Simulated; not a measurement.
**The perfect armchair graphene nanoribbon (N = 13, H edges)**

Wanted: the relaxed geometry and the bands of the armchair graphene nanoribbon (N = 13, H edges).

Calculated with an electronic-structure code; DFT PBE, plane waves, PAW; relaxation of a wire's period, in the first sound run; inputs show where later runs differ.

## (1) The starting structure

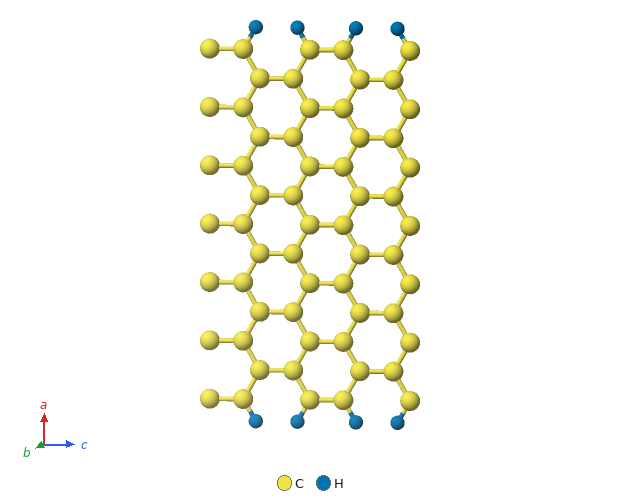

Start, viewed from the side, with the c axis across the page; carbon yellow, hydrogen blue. 1×1×2 cells are drawn. Some periodic images of atoms are drawn too.

The cell holds 30 atoms: 26 C and 4 H. Its edges and angles: a = 23.610 Å, b = 7.000 Å, c = 4.260 Å, α = 90.0°, β = 90.0°, γ = 90.0°. Vacuum lies along a and b. The structure's axis is c.

## (2) Relaxing the period

Band widths follow the bond lengths, so the wire is relaxed first. The atoms and the third cell vector are free; the box across stays fixed as vacuum. A Fermi-Dirac smearing is set since the result may be a metal. The pressure printed is a third of the stress's trace over the whole box, vacuum included; only the stress along the axis is relaxed.

The input, input.yaml:

```yaml
crystal:
  lattice:
    - [23.61, 0.0, 0.0]
    - [0.0, 7.0, 0.0]
    - [0.0, 0.0, 4.26]
  atoms:
    - { symbol: C, position: [0.187490351, 0.5, 0.0] }
    - { symbol: C, position: [0.291662826, 0.5, 0.0] }
    - { symbol: C, position: [0.395835302, 0.5, 0.0] }
    - { symbol: C, position: [0.500007777, 0.5, 0.0] }
    - { symbol: C, position: [0.604180253, 0.5, 0.0] }
    - { symbol: C, position: [0.708352728, 0.5, 0.0] }
    - { symbol: C, position: [0.812525204, 0.5, 0.0] }
    - { symbol: C, position: [0.187490351, 0.5, 0.333333333] }
    - { symbol: C, position: [0.291662826, 0.5, 0.333333333] }
    - { symbol: C, position: [0.395835302, 0.5, 0.333333333] }
    - { symbol: C, position: [0.500007777, 0.5, 0.333333333] }
    - { symbol: C, position: [0.604180253, 0.5, 0.333333333] }
    - { symbol: C, position: [0.708352728, 0.5, 0.333333333] }
    - { symbol: C, position: [0.812525204, 0.5, 0.333333333] }
    - { symbol: H, position: [0.14824227, 0.5, 0.458920188] }
    - { symbol: H, position: [0.851773284, 0.5, 0.458920188] }
    - { symbol: C, position: [0.239576589, 0.5, 0.5] }
    - { symbol: C, position: [0.343749064, 0.5, 0.5] }
    - { symbol: C, position: [0.44792154, 0.5, 0.5] }
    - { symbol: C, position: [0.552094015, 0.5, 0.5] }
    - { symbol: C, position: [0.656266491, 0.5, 0.5] }
    - { symbol: C, position: [0.760438966, 0.5, 0.5] }
    - { symbol: C, position: [0.239576589, 0.5, 0.833333333] }
    - { symbol: C, position: [0.343749064, 0.5, 0.833333333] }
    - { symbol: C, position: [0.44792154, 0.5, 0.833333333] }
    - { symbol: C, position: [0.552094015, 0.5, 0.833333333] }
    - { symbol: C, position: [0.656266491, 0.5, 0.833333333] }
    - { symbol: C, position: [0.760438966, 0.5, 0.833333333] }
    - { symbol: H, position: [0.14824227, 0.5, 0.874413146] }
    - { symbol: H, position: [0.851773284, 0.5, 0.874413146] }
kpoints:
  mp_grid: { grid: [1, 1, 19] }
scf:
  occupations: { method: fermi_dirac, width: 0.05 }
hamiltonian:
  xc: pbe
relax:
  cell: { fix: [a, b, alpha, beta, gamma] }
  max_steps: 60
```

On the command line:

```sh
dft run input.yaml --threads 8 --pin off --max-ram 16384MiB --backend cpu --events-out ev --progress --plain --runs-dir out
```

Numbers of over 12 decimals in the logs are rounded to 6 here.

Log:

```text
Engine: dft, aarch64-unknown-linux-gnu
Pseudopotentials: kind: paw
Pseudopotential: C, paw, valence charge 4, recommended cutoff 420 eV (normal), C.paw
Pseudopotential: H, paw, valence charge 1, recommended cutoff 420 eV (normal), H.paw
Functional definition: PBE
  parameter kappa = 0.804
  parameter beta = 0.066725
  exchange = pbe_x(kappa = kappa, mu = beta*pi^2/3)
  correlation = pbe_c(beta = beta)
Crystal: 30 atoms, lattice volume = 704.050 Å³
Basis set: ecut = 420 eV, 13767 PW (Γ), exchange–correlation on 320×96×60 points (8 copies of the dense FFT grid, shifted against one another)
Bands: 84, of which v1, the nominal top of the filled ones, is band 54 counted from 1 (53 counted from 0)
Symmetry: 8 space group operations
Space group: Pmmm (ITA 47), of the structure as read, at distance tolerance 8.9e-5 Å
k-points: 10 of 19
Non-local potential: C, projectors of the file, l = 0: 2, l = 1: 2, l = 2: 1
Non-local potential: H, projectors of the file, l = 0: 2, l = 1: 1
PAW form: soft (Blöchl's): semilocal exchange-correlation on the pseudo side does not see the compensation charge
PAW one-centre angular grid: C, 110 points (default); XC on 64 Gauss nodes
PAW one-centre angular grid: H, 110 points (default); XC on 64 Gauss nodes
Initial density: superposition of atomic densities (neutral atoms: chi_scale 0, normalization atom), corrected by the library's trained network
Initial wavefunctions: pseudopotential atomic-orbital guess
Functional: x = pbe(κ = 0.804, μ = 0.219515), c = pbe(β = 0.066725)
SCF iter   1: F=—  HF=-6587.505770 eV  |F-HF|=—  |Δ(HF+E_count)|=         —  Δρ=2.56e-3  dr2=1.47e-1  ethr=1.77e-3  ⟨swp⟩=9.8  Hψ=4848  notcnv=0  defer=158
preconditioner: auto → Resta (q_TF=auto, 1.996 Å⁻¹)  ε∞=2.0  [insulator: Δε(μ)=0.836 eV  Ē_g=14.446 eV  σ=0.050 eV  W_gap=1.00  n_scr=104 (ndim 8)  ℏωp=14.5 eV  f_vac=0.589  D(μ)=0.00/eV (n_scr^D=0)  ε∞_Penn≈2.0  vacuum switching on, ρ_ref=1.5e-2 e/Å³]
SCF iter   2: F=—  HF=-6587.487437 eV  |F-HF|=—  |Δ(HF+E_count)|=   1.83e-2  Δρ=2.03e-3  dr2=8.64e-2  ethr=1.36e-4  ⟨swp⟩=2.0  Hψ=1318  notcnv=0  defer=235
SCF iter   3: F=—  HF=-6587.476292 eV  |F-HF|=—  |Δ(HF+E_count)|=   1.11e-2  Δρ=1.04e-3  dr2=1.63e-2  ethr=8.00e-5  ⟨swp⟩=2.0  Hψ=917  notcnv=0  defer=235
SCF iter   4: F=—  HF=-6587.474643 eV  |F-HF|=—  |Δ(HF+E_count)|=   1.65e-3  Δρ=4.72e-4  dr2=2.47e-3  ethr=1.51e-5  ⟨swp⟩=2.1  Hψ=1117  notcnv=0  defer=235
SCF iter   5: F=—  HF=-6587.475488 eV  |F-HF|=—  |Δ(HF+E_count)|=   8.45e-4  Δρ=1.54e-4  dr2=1.27e-4  ethr=2.29e-6  ⟨swp⟩=2.2  Hψ=1033  notcnv=0  defer=235
SCF iter   6: F=—  HF=-6587.475743 eV  |F-HF|=—  |Δ(HF+E_count)|=   2.55e-4  Δρ=5.81e-5  dr2=1.98e-5  ethr=1.18e-7  ⟨swp⟩=2.0  Hψ=1114  notcnv=0  defer=235
SCF iter   7: F=—  HF=-6587.475938 eV  |F-HF|=—  |Δ(HF+E_count)|=   1.95e-4  Δρ=1.47e-5  dr2=1.85e-6  ethr=1.83e-8  ⟨swp⟩=2.4  Hψ=1271  notcnv=0  defer=233
SCF iter   8: F=-6587.475938 eV  HF=-6587.475937 eV  |F-HF|=4.62e-7  |Δ(HF+E_count)|=   2.97e-7  Δρ=4.50e-6  dr2=9.41e-8  ethr=9.26e-11  ⟨swp⟩=3.8  Hψ=2996  notcnv=0
SCF 1 converged in 8 iterations: F = -6587.475938 eV  dr2 = 9.41e-8
  greatest PAW one-centre occupation: 0.674 electrons in one spin orbital (limit 2), on the C atom at site 12 (counted from 0), in its partial waves of l = 0
relax step   1: F+E_penalty+E_count = -6587.47593775 eV  Δ(F+E_penalty+E_count) = +0.000e0 eV  max|allowed force component| = 2.398e0 eV/Å  Δτ_max = 0.0000 Å  P = +0.686 GPa  Ω = 704.050 Å³  fix = [a, b, alpha, beta, gamma]  reactions: a +0.813, b +0.114 GPa  (8 SCF iters, dr2 threshold 1.00e-7 eV, accepted)
Crystal: 30 atoms, lattice volume = 707.672 Å³
Basis set: ecut = 420 eV, 13875 PW (Γ), exchange–correlation on 320×96×60 points (8 copies of the dense FFT grid, shifted against one another)
Initial density: handed on by an earlier stage of this run
Initial wavefunctions: those handed on with the density
iter 1 solved again at ethr=7.46e-5 eV; its pass at ethr=3.10e-3 eV (dr2=8.06e-2 eV) is discarded
SCF iter   1: F=—  HF=-6587.695150 eV  |F-HF|=—  |Δ(HF+E_count)|=         —  Δρ=3.85e-3  dr2=8.28e-2  ethr=7.46e-5  ⟨swp⟩=7.2  Hψ=3633  notcnv=0  defer=2
preconditioner: auto → Resta (q_TF=auto, 1.994 Å⁻¹)  ε∞=2.1  [insulator: Δε(μ)=0.849 eV  Ē_g=14.101 eV  σ=0.050 eV  W_gap=1.00  n_scr=104 (ndim 8)  ℏωp=14.5 eV  f_vac=0.592  D(μ)=0.00/eV (n_scr^D=0)  ε∞_Penn≈2.1  vacuum switching on, ρ_ref=1.4e-2 e/Å³]
SCF iter   2: F=—  HF=-6587.677122 eV  |F-HF|=—  |Δ(HF+E_count)|=   1.80e-2  Δρ=1.63e-3  dr2=2.02e-2  ethr=7.46e-5  ⟨swp⟩=3.6  Hψ=1549  notcnv=0  defer=23
SCF iter   3: F=—  HF=-6587.676524 eV  |F-HF|=—  |Δ(HF+E_count)|=   5.98e-4  Δρ=8.85e-4  dr2=1.62e-2  ethr=1.87e-5  ⟨swp⟩=2.7  Hψ=1307  notcnv=0  defer=35
SCF iter   4: F=—  HF=-6587.674300 eV  |F-HF|=—  |Δ(HF+E_count)|=   2.22e-3  Δρ=3.38e-4  dr2=8.47e-4  ethr=1.50e-5  ⟨swp⟩=2.0  Hψ=931  notcnv=0  defer=37
SCF iter   5: F=—  HF=-6587.674483 eV  |F-HF|=—  |Δ(HF+E_count)|=   1.83e-4  Δρ=1.20e-4  dr2=6.48e-5  ethr=7.84e-7  ⟨swp⟩=2.0  Hψ=1089  notcnv=0  defer=43
SCF iter   6: F=—  HF=-6587.674496 eV  |F-HF|=—  |Δ(HF+E_count)|=   1.36e-5  Δρ=3.58e-5  dr2=8.85e-6  ethr=6.00e-8  ⟨swp⟩=2.0  Hψ=969  notcnv=0  defer=43
SCF iter   7: F=-6587.674498 eV  HF=-6587.674498 eV  |F-HF|=3.31e-8  |Δ(HF+E_count)|=   1.47e-6  Δρ=1.08e-5  dr2=8.19e-7  ethr=2.78e-9  ⟨swp⟩=4.9  Hψ=2563  notcnv=0
SCF 2 converged in 7 iterations: F = -6587.674498 eV  dr2 = 8.19e-7
  greatest PAW one-centre occupation: 0.676 electrons in one spin orbital (limit 2), on the C atom at site 13 (counted from 0), in its partial waves of l = 0
relax step   2: F+E_penalty+E_count = -6587.67449776 eV  Δ(F+E_penalty+E_count) = -1.986e-1 eV  max|allowed force component| = 7.375e-1 eV/Å  Δτ_max = 0.0443 Å  P = +0.216 GPa  Ω = 707.672 Å³  energy of the carried Pulay correction = -4.259e-3 eV  fix = [a, b, alpha, beta, gamma]  reactions: a +0.402, b +0.107 GPa  (7 SCF iters, dr2 threshold 3.00e-6 eV, accepted)
Crystal: 30 atoms, lattice volume = 708.359 Å³
Basis set: ecut = 420 eV, 13883 PW (Γ), exchange–correlation on 320×96×60 points (8 copies of the dense FFT grid, shifted against one another)
iter 1 solved again at ethr=1.29e-5 eV; its pass at ethr=3.10e-3 eV (dr2=1.40e-2 eV) is discarded
SCF iter   1: F=—  HF=-6587.695295 eV  |F-HF|=—  |Δ(HF+E_count)|=         —  Δρ=1.72e-3  dr2=1.42e-2  ethr=1.29e-5  ⟨swp⟩=2.9  Hψ=3256  notcnv=0
[...]
Initial wavefunctions: pseudopotential atomic-orbital guess (no wavefunctions were taken with the density)
iter 1 solved again at ethr=4.41e-7 eV; its pass at ethr=3.10e-3 eV (dr2=4.77e-4 eV) is discarded
SCF iter   1: F=—  HF=-6587.696317 eV  |F-HF|=—  |Δ(HF+E_count)|=         —  Δρ=3.53e-5  dr2=7.08e-7  ethr=4.41e-7  ⟨swp⟩=16.5  Hψ=10925  notcnv=0  defer=10
eigensolver tolerance schedule: the retry pair's looser diagonalisation over-reported the residual by 671.85 of it (diagonalisation noise at 0.11 of the residual, at the tolerance the schedule requests for it); recorded, not acted on — ethr = c·dr2/N_el stays at c = 1.0e-1
preconditioner: auto → Resta (q_TF=auto, 1.994 Å⁻¹)  ε∞=2.1  [insulator: Δε(μ)=0.869 eV  Ē_g=14.113 eV  σ=0.050 eV  W_gap=1.00  n_scr=104 (ndim 8)  ℏωp=14.5 eV  f_vac=0.591  D(μ)=0.00/eV (n_scr^D=0)  ε∞_Penn≈2.1  vacuum switching on, ρ_ref=1.4e-2 e/Å³]
SCF iter   2: F=—  HF=-6587.696921 eV  |F-HF|=—  |Δ(HF+E_count)|=   6.04e-4  Δρ=1.78e-5  dr2=1.79e-7  ethr=6.56e-10  ⟨swp⟩=3.0  Hψ=1755  notcnv=0  defer=8
SCF iter   3: F=—  HF=-6587.697109 eV  |F-HF|=—  |Δ(HF+E_count)|=   1.88e-4  Δρ=2.21e-6  dr2=5.94e-8  ethr=1.66e-10  ⟨swp⟩=2.4  Hψ=1275  notcnv=0  defer=8
SCF iter   4: F=—  HF=-6587.697112 eV  |F-HF|=—  |Δ(HF+E_count)|=   3.15e-6  Δρ=9.90e-7  dr2=2.44e-8  ethr=5.50e-11  ⟨swp⟩=2.0  Hψ=974  notcnv=0  defer=8
SCF iter   5: F=—  HF=-6587.697112 eV  |F-HF|=—  |Δ(HF+E_count)|=   4.64e-8  Δρ=4.89e-7  dr2=1.23e-9  ethr=2.26e-11  ⟨swp⟩=2.0  Hψ=850  notcnv=0  defer=8
SCF iter   6: F=-6587.697112 eV  HF=-6587.697112 eV  |F-HF|=9.00e-11  |Δ(HF+E_count)|=   5.77e-9  Δρ=1.22e-7  dr2=1.60e-10  ethr=1.00e-12  ⟨swp⟩=5.0  Hψ=2805  notcnv=0
SCF 6 converged in 6 iterations: F = -6587.697112 eV  dr2 = 1.60e-10
relax step   6: F+E_penalty+E_count = -6587.69711245 eV  Δ(F+E_penalty+E_count) = -5.137e-3 eV  max|allowed force component| = 5.528e-3 eV/Å  Δτ_max = 0.0000 Å  P = +0.045 GPa  Ω = 708.466 Å³  fix = [a, b, alpha, beta, gamma]  reactions: a -0.000, b +0.129 GPa  stress off target by 6.67e-3 GPa on what of the cell is left free  SCF on the basis re-selected at this cell (its energy is not comparable with the rows above)  (6 SCF iters)
basis re-selected at this cell: Δ(F+E_penalty+E_count) = -5.137e-3 eV, ΔP = +0.010 GPa vs the last step (what re-selecting the basis moved, of the pressure what is left beyond the Pulay correction that the steps carried, after the strain that the cell walked since its last selection, with what the two solves' SCF thresholds leave and, on support functions, any second-order correction that the steps lacked; it is no m [...]
SCF converged after 6 iterations
Free energy (F): -6587.697112 eV
Harris-Foulkes:  -6587.697112 eV  (|F-HF|=9.00e-11)
Internal energy: -6587.697090 eV  (E = F + TS)
E sigma→0 (E₀):  -6587.697101 eV
Entropy (-TS):   -0.000022 eV (-0.001 meV/atom)
Fermi energy:    -0.282170 eV
--- Per-component energies (eV) ---
  E_band       = -1000.953360
  E_kinetic    = 2413.584822
  E_local      = -23815.772360  (includes V_loc(G=0)·N_el)
  E_nonlocal   = 716.677572
  E_hartree    = 10726.200790
  E_xc         = -1281.863239
  E_vxc        = -1588.374015  (∫ρ·V_xc dr)
  E_paw        = -2585.033681  (= ΣΔE_a)
  E_vpaw       = -179.466203  (= ΣTr[D̂ρ^β])
  E_aug_tail   = -0.005409  (compensation charges beyond the density's cutoff)
  E_ewald      = 7238.514415
  E_smearing   = -0.000022  (= −TS)
  E_closure    = -0.000000  (closes the sum)
  Σ components = -6587.697112   (vs F -6587.697112, Δ=0.00e0)
--- Forces (eV/Å), atoms counted from 1 ---
  atom   1  C     -0.00130870     0.00000000     0.00552816
  atom   2  C     -0.00056578     0.00000000    -0.00118467
  atom   3  C      0.00048757    -0.00000000    -0.00189596
  atom   4  C     -0.00000000    -0.00000000     0.00029318
  atom   5  C     -0.00048757     0.00000000    -0.00189596
  atom   6  C      0.00056578    -0.00000000    -0.00118467
  atom   7  C      0.00130870    -0.00000000     0.00552816
  atom   8  C     -0.00130870     0.00000000    -0.00552816
  atom   9  C     -0.00056578     0.00000000     0.00118467
  atom  10  C      0.00048757    -0.00000000     0.00189596
  atom  11  C      0.00000000     0.00000000    -0.00029318
  atom  12  C     -0.00048757     0.00000000     0.00189596
  atom  13  C      0.00056578    -0.00000000     0.00118467
  atom  14  C      0.00130870    -0.00000000    -0.00552816
  atom  15  H      0.00082313    -0.00000000     0.00138339
  atom  16  H     -0.00082313     0.00000000     0.00138339
  atom  17  C      0.00072761    -0.00000000    -0.00265955
  atom  18  C      0.00014804    -0.00000000     0.00030718
  atom  19  C     -0.00069921     0.00000000    -0.00123409
  atom  20  C      0.00069921    -0.00000000    -0.00123409
  atom  21  C     -0.00014804     0.00000000     0.00030718
  atom  22  C     -0.00072761     0.00000000    -0.00265955
  atom  23  C      0.00072761    -0.00000000     0.00265955
  atom  24  C      0.00014804    -0.00000000    -0.00030718
  atom  25  C     -0.00069921     0.00000000     0.00123409
  atom  26  C      0.00069921    -0.00000000     0.00123409
  atom  27  C     -0.00014804     0.00000000    -0.00030718
  atom  28  C     -0.00072761     0.00000000     0.00265955
  atom  29  H      0.00082313    -0.00000000    -0.00138339
  atom  30  H     -0.00082313     0.00000000    -0.00138339
  max |Σ_I F_I| component: 1.08e-18 eV/Å
--- Stress (GPa, compression-positive) ---
       -0.000087      -0.000000      -0.000000
       -0.000000       0.128725       0.000000
       -0.000000       0.000000       0.006673
  P = ⅓ Tr σ = 0.0451 GPa (0.451 kbar)
--- Relaxed structure (5 steps of the walk, 5 accepted, 1 SCFs on fresh bases) ---
  F+E_penalty+E_count = -6587.69711245 eV   max|allowed force component| = 5.528e-3 eV/Å   (the final SCF, on the basis selected at the relaxed cell)
  cell:  # Å, volume = 708.4663 Å³
    - [23.61, 0, 0]
    - [0, 7.0, 0]
    - [0, 0, 4.286721]
  atoms:
    - { symbol: C, position: [0.187850, 0.5, 0.00690821] }
    - { symbol: C, position: [0.291012, 0.5, -0.000163211] }
    - { symbol: C, position: [0.395630, 0.5, -0.000203179] }
    - { symbol: C, position: [0.500000, 0.5, 0.000536815] }
    - { symbol: C, position: [0.604370, 0.5, -0.000203179] }
    - { symbol: C, position: [0.708988, 0.5, -0.000163211] }
    - { symbol: C, position: [0.812150, 0.5, 0.00690821] }
    - { symbol: C, position: [0.187850, 0.5, 0.326425] }
    - { symbol: C, position: [0.291012, 0.5, 0.333497] }
    - { symbol: C, position: [0.395630, 0.5, 0.333537] }
    - { symbol: C, position: [0.500000, 0.5, 0.332797] }
    - { symbol: C, position: [0.604370, 0.5, 0.333537] }
    - { symbol: C, position: [0.708988, 0.5, 0.333497] }
    - { symbol: C, position: [0.812150, 0.5, 0.326425] }
    - { symbol: H, position: [0.147292, 0.5, 0.446587] }
    - { symbol: H, position: [0.852708, 0.5, 0.446587] }
    - { symbol: C, position: [0.238906, 0.5, 0.498955] }
    - { symbol: C, position: [0.343444, 0.5, 0.500785] }
    - { symbol: C, position: [0.447736, 0.5, 0.499971] }
    - { symbol: C, position: [0.552264, 0.5, 0.499971] }
    - { symbol: C, position: [0.656556, 0.5, 0.500785] }
    - { symbol: C, position: [0.761094, 0.5, 0.498955] }
    - { symbol: C, position: [0.238906, 0.5, 0.834378] }
    - { symbol: C, position: [0.343444, 0.5, 0.832548] }
    - { symbol: C, position: [0.447736, 0.5, 0.833362] }
    - { symbol: C, position: [0.552264, 0.5, 0.833362] }
    - { symbol: C, position: [0.656556, 0.5, 0.832548] }
    - { symbol: C, position: [0.761094, 0.5, 0.834378] }
    - { symbol: H, position: [0.147292, 0.5, 0.886747] }
    - { symbol: H, position: [0.852708, 0.5, 0.886747] }
```

Wall time 36 s (8 threads of Arm Neoverse V1, shared host); peak memory 2.9 GiB.

Relaxation path:

| step | energy less that of the first step (eV) | largest force component (eV/Å) | pressure (GPa) | volume (Å³) |
| --- | --- | --- | --- | --- |
| 1 | 0.0000 | 2.3977 | 0.69 | 704.05 |
| 2 | -0.1986 | 0.7375 | 0.22 | 707.67 |
| 3 | -0.2159 | 0.0602 | 0.07 | 708.36 |
| 4 | -0.2160 | 0.0104 | 0.03 | 708.48 |
| 5 | -0.2160 | 0.0058 | 0.04 | 708.47 |
| 6* | -0.2212 | 0.0055 | 0.05 | 708.47 |

Relaxation steps marked * repeat the geometry before them on a plane-wave basis chosen anew for their cell, so energy and pressure can jump there.

The run keeps the 8 symmetry operations that it works with, so distortions that break them were not tested.

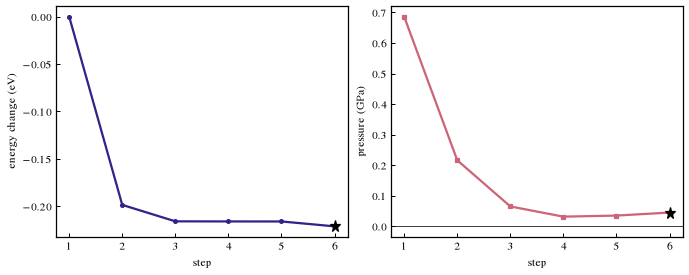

Energy and pressure along the relaxation. Stars mark steps on a basis chosen anew.

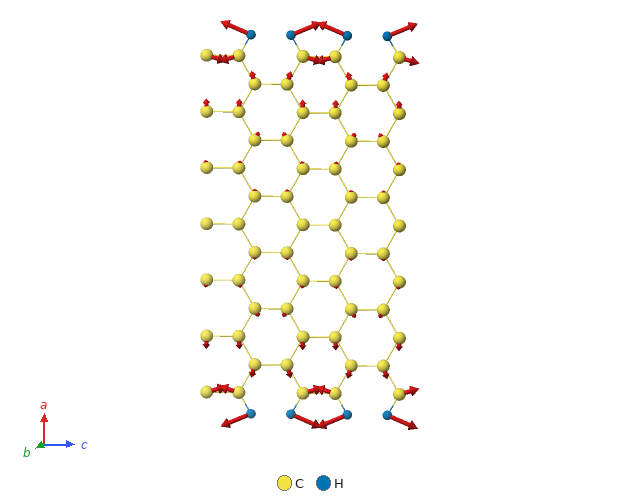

Displacements in the relaxation, exaggerated, measured against the changing cell; the longest in the cell stands for 0.06 Å. 1×1×2 cells are drawn. Some periodic images of atoms are drawn too.

| cell as run | before | after | change |
| --- | --- | --- | --- |
| c (Å) | 4.260 | 4.287 | +0.6 % |

The atoms that moved most (Å, along periodic axes as changes of fractional coordinates times the final cell, across vacuum about the mean position):

| atom | dx | dy | dz | length |
| --- | --- | --- | --- | --- |
| H16 | 0.022 | 0.000 | -0.053 | 0.057 |
| H30 | 0.022 | 0.000 | 0.053 | 0.057 |
| H15 | -0.022 | 0.000 | -0.053 | 0.057 |
| H29 | -0.022 | 0.000 | 0.053 | 0.057 |
| C7 | -0.009 | 0.000 | 0.030 | 0.031 |
| C14 | -0.009 | 0.000 | -0.030 | 0.031 |
| C1 | 0.009 | 0.000 | 0.030 | 0.031 |
| C8 | 0.009 | 0.000 | -0.030 | 0.031 |

Final coordinates:

```cif
data_structure
_symmetry_space_group_name_H-M 'P 1'
_symmetry_Int_Tables_number 1
_cell_length_a 23.6100
_cell_length_b 7.0000
_cell_length_c 4.2867
_cell_angle_alpha 90.000
_cell_angle_beta 90.000
_cell_angle_gamma 90.000
_cell_volume 708.47
loop_
_atom_site_label
_atom_site_type_symbol
_atom_site_fract_x
_atom_site_fract_y
_atom_site_fract_z
_atom_site_occupancy
C1 C 0.18785 0.50000 0.00691 1
C2 C 0.29101 0.50000 0.99984 1
C3 C 0.39563 0.50000 0.99980 1
C4 C 0.50000 0.50000 0.00054 1
C5 C 0.60437 0.50000 0.99980 1
C6 C 0.70899 0.50000 0.99984 1
C7 C 0.81215 0.50000 0.00691 1
C8 C 0.18785 0.50000 0.32643 1
C9 C 0.29101 0.50000 0.33350 1
C10 C 0.39563 0.50000 0.33354 1
C11 C 0.50000 0.50000 0.33280 1
C12 C 0.60437 0.50000 0.33354 1
C13 C 0.70899 0.50000 0.33350 1
C14 C 0.81215 0.50000 0.32643 1
H15 H 0.14729 0.50000 0.44659 1
H16 H 0.85271 0.50000 0.44659 1
C17 C 0.23891 0.50000 0.49895 1
C18 C 0.34344 0.50000 0.50078 1
C19 C 0.44774 0.50000 0.49997 1
C20 C 0.55226 0.50000 0.49997 1
C21 C 0.65656 0.50000 0.50078 1
C22 C 0.76109 0.50000 0.49895 1
C23 C 0.23891 0.50000 0.83438 1
C24 C 0.34344 0.50000 0.83255 1
C25 C 0.44774 0.50000 0.83336 1
C26 C 0.55226 0.50000 0.83336 1
C27 C 0.65656 0.50000 0.83255 1
C28 C 0.76109 0.50000 0.83438 1
H29 H 0.14729 0.50000 0.88675 1
H30 H 0.85271 0.50000 0.88675 1
```

Numbers from this step:

| Item | Value |
| --- | --- |
| cell length along the wire | 4.287 Å |

The cell's length comes to 4.287 Å with spin left out.

(Continued in part 2 of 4.)

[Logs are printed without paths, hosts, clocks, repeated set-up lines and the standing remarks that a program may print on its own settings, such as how far it seeks lower states.]

[Hosts, paths, dates, database ids (printed as entryN), source tags and the programs' standing remarks are cut or masked in the printed files.]
